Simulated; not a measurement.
**CH₉NOSi₂ (SMILES NCO[SiH2][SiH3]): density, localisation and related maps**

Input

```
crystal:
  periodic: [false, false, false]
  atoms:
    - { symbol: "N", position_ang: [-1.1808, 2.2717, 0.9556] }
    - { symbol: C, position_ang: [-0.1284, 1.4268, 0.6489] }
    - { symbol: O, position_ang: [-0.4756, 0.7381, -0.55] }
    - { symbol: Si, position_ang: [0.7193, -0.3799, -1.1131] }
    - { symbol: Si, position_ang: [2.83855, 0.41533, -0.53171] }
    - { symbol: H, position_ang: [-1.3551, 2.9255, 0.1232] }
    - { symbol: H, position_ang: [-2.0441, 1.7455, 0.9745] }
    - { symbol: H, position_ang: [0.049, 0.7561, 1.484] }
    - { symbol: H, position_ang: [0.7929, 2.0406, 0.5677] }
    - { symbol: H, position_ang: [0.59425, -0.56334, -2.51807] }
    - { symbol: H, position_ang: [0.46636, -1.61585, -0.34914] }
    - { symbol: H, position_ang: [3.87553, -0.52518, -1.00905] }
    - { symbol: H, position_ang: [3.03573, 1.73663, -1.19031] }
    - { symbol: H, position_ang: [2.97698, 0.68045, 0.94002] }
basis:
  gaussian: { orbitals: def2-SVP }
hamiltonian:
  xc: pbe
  dispersion: d4
relax:
  f_tol: 0.015
  max_steps: 40
output:
  orbitals: {}
```

Run with:

```sh
dft run input.yaml --threads 2 --pin off --max-ram 3072MiB --backend cpu --events-out ev --progress --plain --runs-dir out
```

The fields are those of the relaxed geometry.

Level of theory: RKS PBE-D4/def2-SVP.

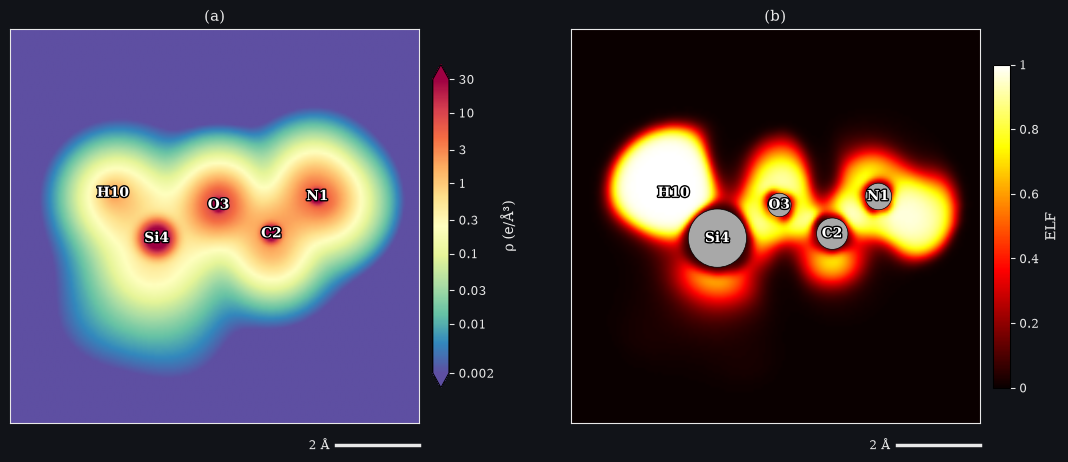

Figure 1. (a) electron density; (b) ELF on the plane of atoms N1, C2 and O3. Grey discs cover the atomic cores in the ELF map.

### Read the bonding off the picture.

The plane passes through N, C, O, Si and H nuclei.
C–N (1.42 Å): ρ at the midpoint is about 2.1 e/Å³; the ELF peaks at about 0.95 between the atoms: a shared electron pair.
C–O (1.44 Å): ρ at the midpoint is about 1.9 e/Å³, with its minimum of 1.6 e/Å³ about 0.5 Å from C; the ELF peaks at about 0.90 between the atoms, as expected for a polar covalent bond.
Si–O (1.69 Å): ρ at the midpoint is about 1 e/Å³; the ELF peaks at about 0.85 between the atoms (a polar covalent bond).
Si–H (1.50 Å): the density is about 0.75 e/Å³ at the midpoint; the ELF climbs to about 1 towards the hydrogen, as it does in any bond to H.
The ELF also peaks beside N1 and O3, away from the bonds: lone-pair regions.

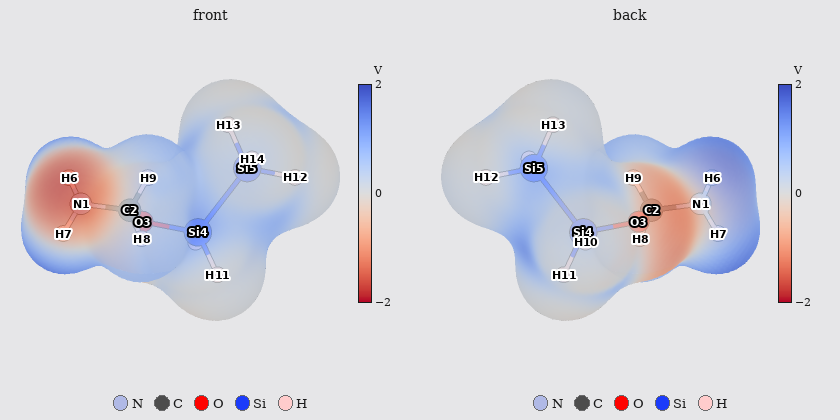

Figure 2. The electrostatic potential painted on the density surface at 0.002 e/bohr³, seen from the front and from behind; the colour scale runs from red (negative) to blue (positive).

### Where is the surface potential most negative and most positive?

The most negative region (about −1.5 V) lies over N1, the most positive (about +1.4 V) over H6 and H7. N1 is a likely acceptor of a hydrogen bond.

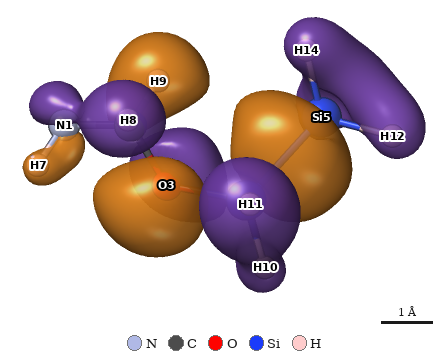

Figure 3. The HOMO−1 at ±0.06 Å⁻³ᐟ² (orange and purple are the two phases), seen at an oblique angle.

### What is the character of this orbital?

Its weight (Hirshfeld) is mainly on O3 (about 45 %), Si5 (about 15 %), Si4 (about 15 %), C2 (about 5 %) and H11 (about 5 %). Its energy is −6.19 eV.

Timing: the PBE-D4/def2-SVP relaxation behind this (14 atoms in its input) took 22 s (wall time) on 2 threads of Intel Xeon 6975P-C (Granite Rapids), with a peak memory of 0.19 GiB. The host was shared, so the time is rough. The program was a development build.
